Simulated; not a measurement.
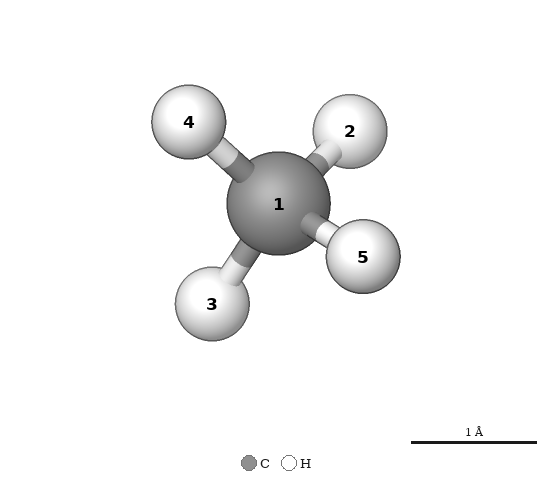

Computed geometry: PBE0-D4/def2-TZVP optimisation.

Give these bond angles: H2–C1–H3.

```csv
angle,degrees
H2–C1–H3,109.5
```

The PBE0-D4/def2-TZVP relaxation behind this (5 atoms in its input) took 0.65 s of wall time on 4 threads of AMD EPYC 7B13. The host was shared with other jobs. The program was a development build.
